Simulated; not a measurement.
# Si3Bi: a trial structure relaxed, part 2 of 3

Where does Si3Bi go from the start given, RuBr3 type (P6_3/mcm, No. 193)?

DFT PBE, scalar-relativistic, plane waves, PAW.

## (4) Rough relaxation on the coarse mesh

input.yaml reads:

```yaml
crystal:
  lattice:
    - [5.4455815812, 0.0, 0.0]
    - [-2.7227907906, 4.7160119877, 0.0]
    - [0.0, 0.0, 3.1281894413]
  atoms:
    - { symbol: Si, position: [0.5, 0.5, 0.5] }
    - { symbol: Si, position: [0.0, 0.5, 0.5] }
    - { symbol: Si, position: [0.5, 0.0, 0.5] }
    - { symbol: Bi, position: [0.0, 0.0, 0.0] }
basis:
  ecutwfc: 420
kpoints:
  mp_grid: { grid: [6, 6, 6] }
hamiltonian:
  xc: pbe
scf:
  occupations: { method: gaussian, width: 0.1 }
  lower_state_search: "off"
output:
  forces: true
  stress: true
  eigenvalues: true
relax:
  adjacent_minimum: "off"
  f_tol: 0.04
  max_steps: 70
  cell: { stress_tol: 0.4 }
```

Command:

```
$ dft run input.yaml --threads 1 --pin off --max-ram 2560MiB --backend cpu --events-out ev --progress --plain --runs-dir out
```

Log:

```text
Warning: RAYON_NUM_THREADS=1 ignored (pool sized by the plan → 1); use --threads N
Engine: dft, aarch64-unknown-linux-gnu
Pseudopotentials: kind: paw
Pseudopotential: Si, paw, valence charge 4, recommended cutoff 420 eV (normal), Si.paw
Pseudopotential: Bi, paw, valence charge 15, recommended cutoff 420 eV (normal), Bi.paw
Functional definition: PBE
  parameter kappa = 0.804
  parameter beta = 0.06672455060314922
  exchange = pbe_x(kappa = kappa, mu = beta*pi^2/3)
  correlation = pbe_c(beta = beta)
Crystal: 4 atoms, lattice volume = 80.336 Å³
Basis set: ecut = 420 eV, 1565 PW (Γ), exchange–correlation on 80×80×48 points (8 copies of the dense FFT grid, shifted against one another)
Bands: 18, of which v1, the nominal top of the filled ones, is band 14 counted from 1 (13 counted from 0)
Symmetry: 24 space group operations
Space group: P6/mmm (ITA 191), of the structure as read, at distance tolerance 4.3e-5 Å
k-points: 28 of 216
Non-local potential: Si, projectors of the file, l = 0: 2, l = 1: 2, l = 2: 2
Non-local potential: Bi, projectors of the file, l = 0: 2, l = 1: 2, l = 2: 2, l = 3: 2
PAW form: soft (Blöchl's): semilocal exchange-correlation on the pseudo side does not see the compensation charge
PAW one-centre angular grid: Si, 110 points (default); XC on 64 Gauss nodes
PAW one-centre angular grid: Bi, 590 points (default); XC on 64 Gauss nodes
Initial density: superposition of atomic densities (neutral atoms: chi_scale 0, normalization atom), corrected by the library's trained network
Initial wavefunctions: pseudopotential atomic-orbital guess
Functional: x = pbe(κ = 0.804, μ = 0.2195149727645171), c = pbe(β = 0.06672455060314922)
SCF iter   1: F=—  HF=-14301.261700 eV  |F-HF|=—  |Δ(HF+E_count)|=         —  Δρ=2.03e-3  dr2=4.50e-3  ethr=1.77e-3  ⟨swp⟩=7.0  Hψ=6090  notcnv=0  defer=1
automatic band count: the SCF goes on with 22 bands, as 18 were too few: the levels above may hold too much charge
preconditioner: auto → none  [metal: Δε(μ)=0.034 eV  Ē_g=9.210 eV  σ=0.100 eV  W_gap=0.19  n_scr=8 (ndim 8)  ℏωp=17.1 eV  f_vac=0.000  D(μ)=3.69/eV (n_scr^D=32)  sad-step TF]
SCF iter   2: F=—  HF=-14301.260605 eV  |F-HF|=—  |Δ(HF+E_count)|=   1.09e-3  Δρ=1.12e-3  dr2=1.73e-3  ethr=1.67e-5  ⟨swp⟩=1.9  Hψ=976  notcnv=0  defer=2
SCF iter   3: F=—  HF=-14301.260328 eV  |F-HF|=—  |Δ(HF+E_count)|=   2.78e-4  Δρ=5.18e-4  dr2=1.79e-4  ethr=6.41e-6  ⟨swp⟩=2.0  Hψ=819  notcnv=0  defer=2
SCF iter   4: F=—  HF=-14301.260236 eV  |F-HF|=—  |Δ(HF+E_count)|=   9.16e-5  Δρ=1.17e-4  dr2=9.00e-6  ethr=6.63e-7  ⟨swp⟩=2.0  Hψ=747  notcnv=0  defer=2
SCF iter   5: F=—  HF=-14301.260201 eV  |F-HF|=—  |Δ(HF+E_count)|=   3.46e-5  Δρ=3.31e-5  dr2=7.24e-7  ethr=3.33e-8  ⟨swp⟩=2.0  Hψ=914  notcnv=0  defer=2
SCF iter   6: F=-14301.260201 eV  HF=-14301.260201 eV  |F-HF|=4.26e-8  |Δ(HF+E_count)|=   2.89e-7  Δρ=9.62e-6  dr2=4.73e-8  ethr=3.70e-10  ⟨swp⟩=9.1  Hψ=3203  notcnv=0
SCF 1 converged in 6 iterations: F = -14301.260201 eV  dr2 = 4.73e-8
relax step   1: F+E_penalty+E_count = -14301.26020116 eV  Δ(F+E_penalty+E_count) = +0.000e0 eV  max|allowed force component| = 1.709e-30 eV/Å  Δτ_max = 0.0000 Å  P = +0.023 GPa  Ω = 80.336 Å³  (6 SCF iters, dr2 threshold 1.00e-7 eV, accepted)
Crystal: 4 atoms, lattice volume = 82.110 Å³
Basis set: ecut = 420 eV, 1625 PW (Γ), exchange–correlation on 80×80×48 points (8 copies of the dense FFT grid, shifted against one another)
Bands: 22, of which v1, the nominal top of the filled ones, is band 14 counted from 1 (13 counted from 0)
Initial density: handed on by an earlier stage of this run
Initial wavefunctions: those handed on with the density
iter 1 solved again at ethr=2.08e-5 eV; its pass at ethr=3.10e-3 eV (dr2=5.60e-3 eV) is discarded
SCF iter   1: F=—  HF=-14301.319332 eV  |F-HF|=—  |Δ(HF+E_count)|=         —  Δρ=2.23e-3  dr2=5.85e-3  ethr=2.08e-5  ⟨swp⟩=1.6  Hψ=4289  notcnv=0
preconditioner: auto → none  [metal: Δε(μ)=0.030 eV  Ē_g=9.133 eV  σ=0.100 eV  W_gap=0.17  n_scr=8 (ndim 8)  ℏωp=16.9 eV  f_vac=0.000  D(μ)=3.50/eV (n_scr^D=32)]
SCF iter   2: F=—  HF=-14301.317622 eV  |F-HF|=—  |Δ(HF+E_count)|=   1.71e-3  Δρ=7.54e-4  dr2=5.53e-4  ethr=2.08e-5  ⟨swp⟩=1.6  Hψ=746  notcnv=0
SCF iter   3: F=—  HF=-14301.317531 eV  |F-HF|=—  |Δ(HF+E_count)|=   9.11e-5  Δρ=1.36e-4  dr2=1.36e-5  ethr=2.05e-6  ⟨swp⟩=2.5  Hψ=864  notcnv=0
SCF iter   4: F=—  HF=-14301.317552 eV  |F-HF|=—  |Δ(HF+E_count)|=   2.06e-5  Δρ=4.57e-5  dr2=1.06e-6  ethr=5.05e-8  ⟨swp⟩=2.5  Hψ=919  notcnv=0
iter 5 did not close the SCF: its close was put off for the readings that it lacked (scf_convergence_deferred on its scf_iter line)
SCF iter   5: F=-14301.317553 eV  HF=-14301.317553 eV  |F-HF|=3.48e-9  |Δ(HF+E_count)|=   8.67e-7  Δρ=2.33e-6  dr2=2.96e-9  ethr=3.91e-9  ⟨swp⟩=2.2  Hψ=813  notcnv=0
SCF iter   6: F=-14301.317553 eV  HF=-14301.317553 eV  |F-HF|=6.73e-11  |Δ(HF+E_count)|=   4.10e-9  Δρ=3.12e-7  dr2=4.64e-11  ethr=1.09e-11  ⟨swp⟩=1.6  Hψ=1775  notcnv=0
SCF 2 converged in 6 iterations: F = -14301.317553 eV  dr2 = 4.64e-11
relax step   2: F+E_penalty+E_count = -14301.31755266 eV  Δ(F+E_penalty+E_count) = -5.735e-2 eV  max|allowed force component| = 1.150e-31 eV/Å  Δτ_max = 0.0000 Å  P = -0.675 GPa  Ω = 82.110 Å³  energy of the carried Pulay correction = -2.538e-4 eV  (6 SCF iters, dr2 threshold 4.00e-7 eV, accepted)
Crystal: 4 atoms, lattice volume = 80.362 Å³
Basis set: ecut = 420 eV, 1589 PW (Γ), exchange–correlation on 80×80×48 points (8 copies of the dense FFT grid, shifted against one another)
iter 1 solved again at ethr=4.39e-5 eV; its pass at ethr=3.10e-3 eV (dr2=1.19e-2 eV) is discarded
SCF iter   1: F=—  HF=-14301.358401 eV  |F-HF|=—  |Δ(HF+E_count)|=         —  Δρ=2.71e-3  dr2=1.25e-2  ethr=4.39e-5  ⟨swp⟩=2.0  Hψ=4051  notcnv=0
preconditioner: auto → none  [metal: Δε(μ)=0.061 eV  Ē_g=9.283 eV  σ=0.100 eV  W_gap=0.32  n_scr=8 (ndim 8)  ℏωp=17.1 eV  f_vac=0.000  D(μ)=2.56/eV (n_scr^D=26)]
SCF iter   2: F=—  HF=-14301.354735 eV  |F-HF|=—  |Δ(HF+E_count)|=   3.67e-3  Δρ=9.81e-4  dr2=1.42e-3  ethr=4.39e-5  ⟨swp⟩=1.4  Hψ=665  notcnv=0
SCF iter   3: F=—  HF=-14301.354412 eV  |F-HF|=—  |Δ(HF+E_count)|=   3.23e-4  Δρ=1.93e-4  dr2=1.72e-5  ethr=5.27e-6  ⟨swp⟩=2.2  Hψ=799  notcnv=0
SCF iter   4: F=—  HF=-14301.354481 eV  |F-HF|=—  |Δ(HF+E_count)|=   6.94e-5  Δρ=3.17e-5  dr2=2.05e-6  ethr=6.36e-8  ⟨swp⟩=2.1  Hψ=872  notcnv=0
iter 5 did not close the SCF: its close was put off for the readings that it lacked (scf_convergence_deferred on its scf_iter line)
SCF iter   5: F=-14301.354480 eV  HF=-14301.354480 eV  |F-HF|=2.66e-8  |Δ(HF+E_count)|=   6.28e-7  Δρ=6.68e-6  dr2=5.04e-8  ethr=7.59e-9  ⟨swp⟩=2.4  Hψ=967  notcnv=0
SCF iter   6: F=-14301.354480 eV  HF=-14301.354480 eV  |F-HF|=8.29e-10  |Δ(HF+E_count)|=   1.31e-8  Δρ=1.58e-6  dr2=1.12e-9  ethr=1.87e-10  ⟨swp⟩=2.9  Hψ=2099  notcnv=0
SCF 3 converged in 6 iterations: F = -14301.354480 eV  dr2 = 1.12e-9
relax step   3: F+E_penalty+E_count = -14301.35448040 eV  Δ(F+E_penalty+E_count) = -3.693e-2 eV  max|allowed force component| = 1.249e-30 eV/Å  Δτ_max = 0.0000 Å  P = +1.726 GPa  Ω = 80.362 Å³  energy of the carried Pulay correction = +1.589e-4 eV  (6 SCF iters, dr2 threshold 4.00e-7 eV, accepted)
[... from here on, the SCF cycles and remarks between the steps are left out ...]
relax step   4: F+E_penalty+E_count = -14301.43576626 eV  Δ(F+E_penalty+E_count) = -8.129e-2 eV  max|allowed force component| = 2.367e-30 eV/Å  Δτ_max = 0.0000 Å  P = +0.608 GPa  Ω = 82.002 Å³  energy of the carried Pulay correction = -6.862e-5 eV  (5 SCF iters, dr2 threshold 4.00e-7 eV, accepted)
relax step   5: F+E_penalty+E_count = -14301.53941764 eV  Δ(F+E_penalty+E_count) = -1.037e-1 eV  max|allowed force component| = 2.126e-31 eV/Å  Δτ_max = 0.0000 Å  P = +2.388 GPa  Ω = 81.156 Å³  energy of the carried Pulay correction = +2.048e-4 eV  (5 SCF iters, dr2 threshold 4.00e-7 eV, accepted)
relax step   6: F+E_penalty+E_count = -14301.56009252 eV  Δ(F+E_penalty+E_count) = -2.067e-2 eV  max|allowed force component| = 9.368e-31 eV/Å  Δτ_max = 0.0000 Å  P = +2.377 GPa  Ω = 82.444 Å³  energy of the carried Pulay correction = +5.353e-5 eV  (5 SCF iters, dr2 threshold 4.00e-7 eV, accepted)
relax step   7: F+E_penalty+E_count = -14301.57888262 eV  Δ(F+E_penalty+E_count) = -1.879e-2 eV  max|allowed force component| = 3.862e-31 eV/Å  Δτ_max = 0.0000 Å  P = -0.786 GPa  Ω = 85.664 Å³  energy of the carried Pulay correction = -5.497e-4 eV  (6 SCF iters, dr2 threshold 4.00e-7 eV, accepted)
relax step   8: F+E_penalty+E_count = -14301.58155413 eV  Δ(F+E_penalty+E_count) = -2.672e-3 eV  max|allowed force component| = 1.085e-30 eV/Å  Δτ_max = 0.0000 Å  P = -0.043 GPa  Ω = 84.669 Å³  energy of the carried Pulay correction = -3.790e-4 eV  (4 SCF iters, dr2 threshold 4.00e-7 eV, accepted)
relax step   9: F+E_penalty+E_count = -14301.60757340 eV  Δ(F+E_penalty+E_count) = -2.602e-2 eV  max|allowed force component| = 1.643e-30 eV/Å  Δτ_max = 0.0000 Å  P = +0.367 GPa  Ω = 84.669 Å³  stress off target by 1.20e0 GPa  SCF on the basis re-selected at this cell (its energy is not comparable with the rows above)  (5 SCF iters)
relax step  10: F+E_penalty+E_count = -14301.61242004 eV  Δ(F+E_penalty+E_count) = -4.847e-3 eV  max|allowed force component| = 3.813e-30 eV/Å  Δτ_max = 0.0000 Å  P = +0.190 GPa  Ω = 85.461 Å³  energy of the carried Pulay correction = -1.431e-4 eV  (4 SCF iters, dr2 threshold 4.00e-7 eV, accepted)
iter 1 solved again at ethr=3.33e-7 eV; its pass at ethr=3.10e-3 eV (dr2=8.99e-5 eV) is discarded
SCF iter   1: F=—  HF=-14301.612611 eV  |F-HF|=—  |Δ(HF+E_count)|=         —  Δρ=7.00e-5  dr2=4.10e-7  ethr=3.33e-7  ⟨swp⟩=3.4  Hψ=5110  notcnv=0
preconditioner: auto → Resta (q_TF=auto, 2.252 Å⁻¹)  ε∞=4.2  [insulator: Δε(μ)=0.139 eV  Ē_g=9.234 eV  σ=0.100 eV  W_gap=0.52  n_scr=20 (ndim 8)  ℏωp=16.6 eV  f_vac=0.000  D(μ)=2.04/eV (n_scr^D=8)  ε∞_Penn≈4.2]
SCF iter   2: F=—  HF=-14301.612572 eV  |F-HF|=—  |Δ(HF+E_count)|=   3.96e-5  Δρ=3.62e-5  dr2=1.55e-7  ethr=1.52e-9  ⟨swp⟩=2.4  Hψ=946  notcnv=0
SCF iter   3: F=—  HF=-14301.612580 eV  |F-HF|=—  |Δ(HF+E_count)|=   8.19e-6  Δρ=3.41e-6  dr2=6.57e-9  ethr=5.75e-10  ⟨swp⟩=2.3  Hψ=800  notcnv=0
SCF iter   4: F=-14301.612580 eV  HF=-14301.612580 eV  |F-HF|=3.04e-8  |Δ(HF+E_count)|=   2.79e-8  Δρ=2.15e-6  dr2=5.71e-10  ethr=9.48e-12  ⟨swp⟩=6.7  Hψ=2722  notcnv=0
SCF 11 converged in 4 iterations: F = -14301.612580 eV  dr2 = 5.71e-10
relax step  11: F+E_penalty+E_count = -14301.61257999 eV  Δ(F+E_penalty+E_count) = -1.600e-4 eV  max|allowed force component| = 3.813e-30 eV/Å  Δτ_max = 0.0000 Å  P = +0.191 GPa  Ω = 85.461 Å³  stress off target by 3.24e-1 GPa  SCF on the basis re-selected at this cell (its energy is not comparable with the rows above)  (4 SCF iters)
basis re-selected at this cell: Δ(F+E_penalty+E_count) = -1.600e-4 eV, ΔP = +0.001 GPa vs the last step (what re-selecting the basis moved, of the pressure what is left beyond the Pulay correction that the steps carried, after the strain that the cell walked since its last selection, with what the two solves' SCF thresholds leave and, on support functions, any second-order correction that the steps lacked; it is no measure of the basis error at this ecutwfc). This SCF's stress stands 3.24e-1 GPa from its target on what of the cell is left free (relax.cell.stress_tol is 4.00e-1 GPa) and its largest allowed force component is 3.81e-30 eV/Å (relax.f_tol is 4.00e-2 eV/Å): within both
SCF converged after 4 iterations
Free energy (F): -14301.612580 eV
Harris-Foulkes:  -14301.612580 eV  (|F-HF|=3.04e-8)
Internal energy: -14301.602368 eV  (E = F + TS)
E sigma→0 (E₀):  -14301.607474 eV
Entropy (-TS):   -0.010212 eV (-2.553 meV/atom)
Fermi energy:    9.196028 eV
--- Per-component energies (eV) ---
  E_band       = -75.209718
  E_kinetic    = 419.717980
  E_local      = -1742.361771  (includes V_loc(G=0)·N_el)
  E_nonlocal   = 638.461460
  E_hartree    = 592.628527
  E_xc         = -316.834751
  E_vxc        = -284.259117  (∫ρ·V_xc dr)
  E_paw        = -12199.746880  (= ΣΔE_a)
  E_vpaw       = -292.024799  (= ΣTr[D̂ρ^β])
  E_aug_tail   = -0.000416  (compensation charges beyond the density's cutoff)
  E_ewald      = -1693.466518
  E_smearing   = -0.010212  (= −TS)
  E_closure    = -0.000000  (closes the sum)
  Σ components = -14301.612580   (vs F -14301.612580, Δ=0.00e0)
--- Forces (eV/Å), atoms counted from 1 ---
  atom   1  Si    -0.00000000     0.00000000     0.00000000
  atom   2  Si    -0.00000000    -0.00000000     0.00000000
  atom   3  Si     0.00000000     0.00000000     0.00000000
  atom   4  Bi     0.00000000     0.00000000     0.00000000
  max |Σ_I F_I| component: 7.89e-31 eV/Å
--- Stress (GPa, compression-positive) ---
        0.124388       0.000000      -0.000000
        0.000000       0.124388      -0.000000
        0.000000      -0.000000       0.324111
  P = ⅓ Tr σ = 0.1910 GPa (1.910 kbar)
--- Band table (eV; the first three rows and the last of 28) ---
  k-point 0: bands = ["-13.9554", "-13.9382", "-13.9382", "-13.9284", "-13.9284", "-4.1491", "0.8554", "3.7051", "4.5008", "4.5008", "4.5394", "4.5394", "6.4766", "11.0422", "12.6642", "12.6642", "12.9821", "12.9821", "13.1921", "15.2948", "15.3387", "16.1131"]
  k-point 1: bands = ["-13.9422", "-13.9376", "-13.9376", "-13.9333", "-13.9333", "-3.8992", "0.4583", "3.7919", "4.6410", "4.6410", "4.8206", "4.8206", "6.0391", "11.1021", "11.4096", "11.4096", "11.7349", "11.7349", "12.7241", "13.9691", "17.2673", "17.4564"]
  k-point 2: bands = ["-13.9431", "-13.9431", "-13.9362", "-13.9362", "-13.9158", "-3.1656", "-0.6569", "3.9800", "4.9714", "4.9714", "5.6185", "5.6185", "6.0469", "8.8368", "9.2758", "9.2758", "10.3807", "10.3807", "12.4930", "15.9138", "17.7560", "18.9895"]
  k-point 27: bands = ["-13.9506", "-13.9506", "-13.9336", "-13.9336", "-13.9009", "-1.5689", "0.0758", "0.0758", "1.7616", "4.7275", "4.7275", "7.8701", "7.8701", "8.6778", "10.6278", "12.0038", "12.0038", "13.6568", "14.4029", "14.4347", "14.4347", "17.8328"]
--- Relaxed structure (9 steps of the walk, 9 accepted, 2 SCFs on fresh bases) ---
  F+E_penalty+E_count = -14301.61257999 eV   max|allowed force component| = 3.813e-30 eV/Å   (the final SCF, on the basis selected at the relaxed cell)
  cell:  # Å, volume = 85.4610 Å³
    - [5.039331529659307, -6.886708284722255e-34, 0.0]
    - [-2.5196657648296537, 4.364189122776854, 0.0]
    - [0.0, 0.0, 3.885900978195715]
  atoms:
    - { symbol: Si, position: [0.5, 0.5000000000000001, 0.5] }
    - { symbol: Si, position: [5.551115123125783e-17, 0.5000000000000001, 0.5] }
    - { symbol: Si, position: [0.5, 1.7123005391620368e-35, 0.5] }
    - { symbol: Bi, position: [1.7099406131169629e-35, -7.816569940467541e-35, 0.0] }
```

It took 28 s on 1 thread of Arm Neoverse V2, shared host; peak memory 0.36 GiB.

Relaxation path:

| step | energy from step 1 (eV/cell) | largest force component (eV/Å) | pressure (GPa) | volume (Å³) |
| --- | --- | --- | --- | --- |
| 1 | 0.0000 | 0.0000 | 0.02 | 80.34 |
| 2 | -0.0574 | 0.0000 | -0.68 | 82.11 |
| 3 | -0.0943 | 0.0000 | 1.73 | 80.36 |
| 4 | -0.1756 | 0.0000 | 0.61 | 82.00 |
| 5 | -0.2792 | 0.0000 | 2.39 | 81.16 |
| 6 | -0.2999 | 0.0000 | 2.38 | 82.44 |
| 7 | -0.3187 | 0.0000 | -0.79 | 85.66 |
| 8 | -0.3214 | 0.0000 | -0.04 | 84.67 |
| 9 | -0.3474 | 0.0000 | 0.37 | 84.67 |
| 10 | -0.3522 | 0.0000 | 0.19 | 85.46 |
| 11 | -0.3524 | 0.0000 | 0.19 | 85.46 |

Step 1 is the start. Steps 9, 11 each repeat the geometry before them on a plane-wave basis chosen anew, so the energy can jump there without any move.

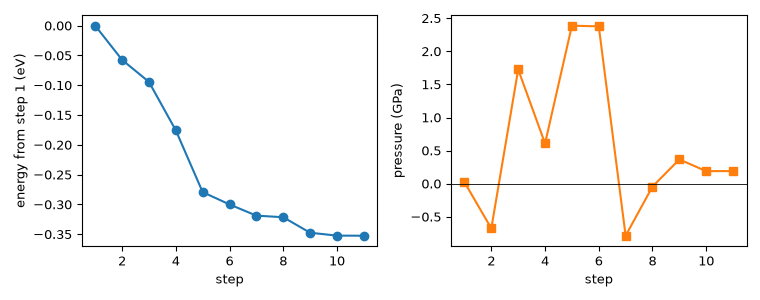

Energy and pressure along the relaxation.

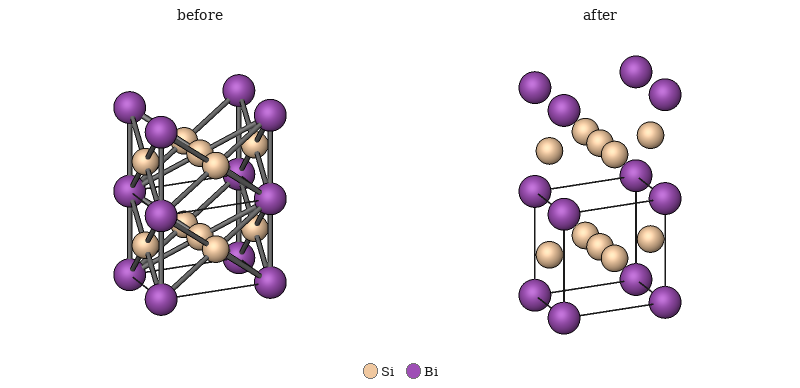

The structure before (left) and after (right) the relaxation, drawn at the same scale.

|  | before | after | change |
| --- | --- | --- | --- |
| a (Å) | 5.446 | 5.039 | -7.5 % |
| b (Å) | 5.446 | 5.039 | -7.5 % |
| c (Å) | 3.128 | 3.886 | +24.2 % |
| volume (Å³/atom) | 20.08 | 21.37 | +6.4 % |
| shortest distance (Å) | 2.723 | 2.520 | -7.5 % |
| space group (0.01 Å) | P6/mmm | P6/mmm | same |

The run keeps the 24 symmetry operations of the start, so it could not have lowered the symmetry.

[end of part 2 of 3]
